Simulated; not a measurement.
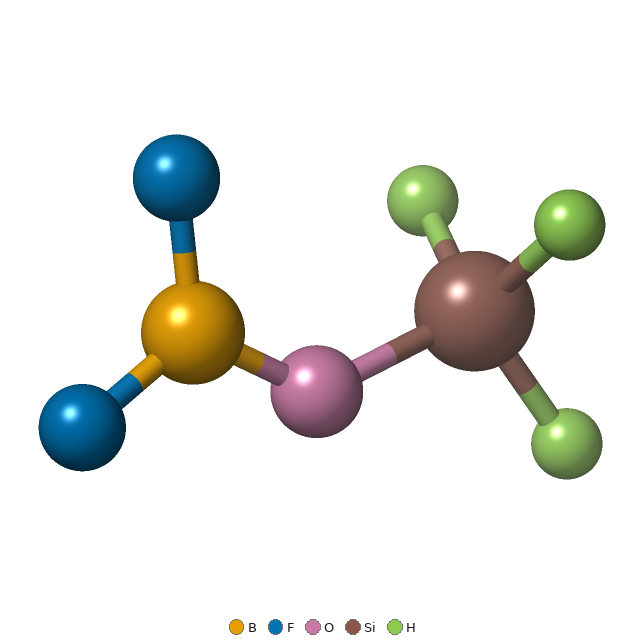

The picture shows a molecular structure as a ball-and-stick model. Every bond is drawn as one stick, whatever its order.

The computed structure is the end point of a PBE0-D4/def2-TZVP optimisation.

Description:

It has 8 atoms: 1 boron, 2 fluorine, 3 hydrogen, 1 oxygen and 1 silicon (BF₂H₃OSi). This geometry has Cs symmetry. Coordination: 1 B trigonal planar; 1 O bent; 1 Si tetrahedral.

Timing: the PBE0-D4/def2-TZVP relaxation behind this (8 atoms in its input) took 15 s of wall time on 4 threads of Arm Neoverse V1. The host was shared, so the time is rough. The program was a development build.
